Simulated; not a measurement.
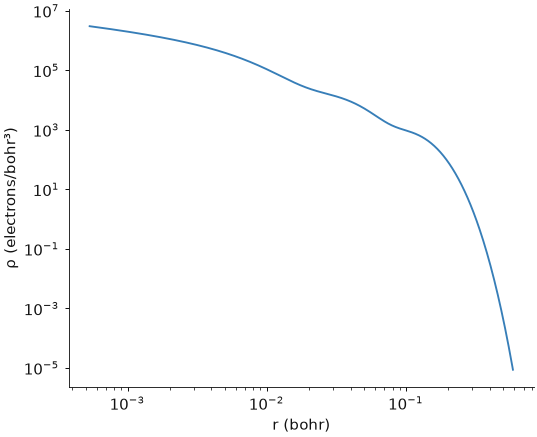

Pu⁷⁰⁺ (Z = 94, 24 electrons) in the configuration [Ar] 3d6 (high spin). All numbers are computed, not measured: scalar-relativistic Kohn-Sham, PBE, spin-polarised, spherical densities, finite nucleus (the in-house radial solver).

```
Z 94
configuration [Ar] 3d6 4s0 4p0
relativity scalar-relativistic
functional pbe,pbe
spin polarised
nucleus finite rms 5.8948 fm
c 137.035999084
```

The plot shows the electron density ρ(r) on a logarithmic scale.

Read the plot.

Answer. The density falls from 3.0×10⁶ electrons/bohr³ at the inner end (r = 0.00053 bohr) to 0.001 at r = 0.479 bohr, a common measure of the size of an atom or ion. The steps in the slope mark the shells; the radial density has its minima at 0.017 and 0.082 bohr.

Run time: the run behind this took 0.14 s of wall time on one thread (processor not recorded).
